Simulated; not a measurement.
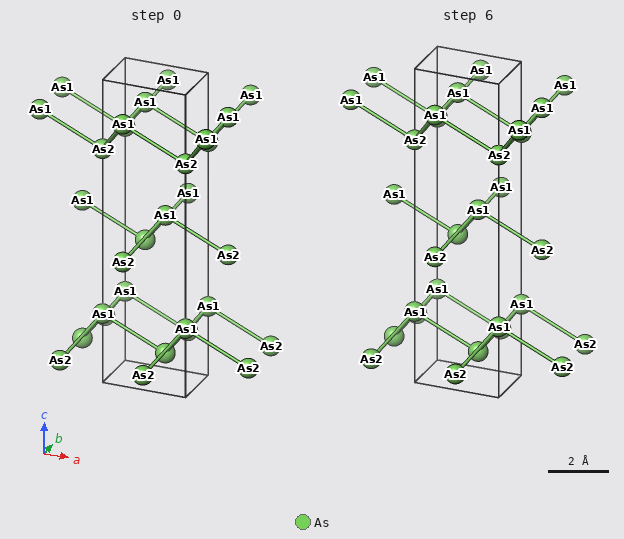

The structure of a crystal of As (built on the A7 type) before (left) and after (right) a relaxation, at one scale.

A ball-and-stick model of the conventional cell (3 times the calculation's cell), seen slightly off an axis. Lengths and directions refer to the drawn axes.

Level of theory: DFT PBE, scalar-relativistic, plane waves, PAW. Settings: plane-wave cutoff 600 eV; k-point mesh 14 × 14 × 14; occupations gaussian; smearing width 0.05 eV; no spin polarisation; cell and atoms relaxed; force threshold 0.01 eV/Å; at most 60 steps.

What changed between the two?

Answer. The energy falls by 11.7 meV per atom in 5 accepted moves (6 points after the start). Largest force component: 0.22 eV/Å at the start, 0.0011 eV/Å at the end. The pressure goes from 3.58 to 0.00 GPa. The SCF was repeated once at an unchanged geometry on a basis and grid sized afresh for the cell, which shifted the energy by less than 0.05 meV per atom at most. The largest moves relative to the cell, 0.015 Å, are those of As1 and As2. As1 goes along −c. The drawn cell changes as follows: a 3.760 → 3.809 Å (+1.3 %), b 3.759 → 3.809 Å (+1.3 %), c 10.457 → 10.839 Å (+3.6 %); the volume changes by +6.4 %. Among the contacts that change: As1–As2 2.516 → 2.549 Å. The space group stays R-3m (No. 166).

A run of the PBE cell relaxation behind this (2 atoms in its input) took 76 s (wall time) on 2 threads (processor not recorded). The program was a development build.
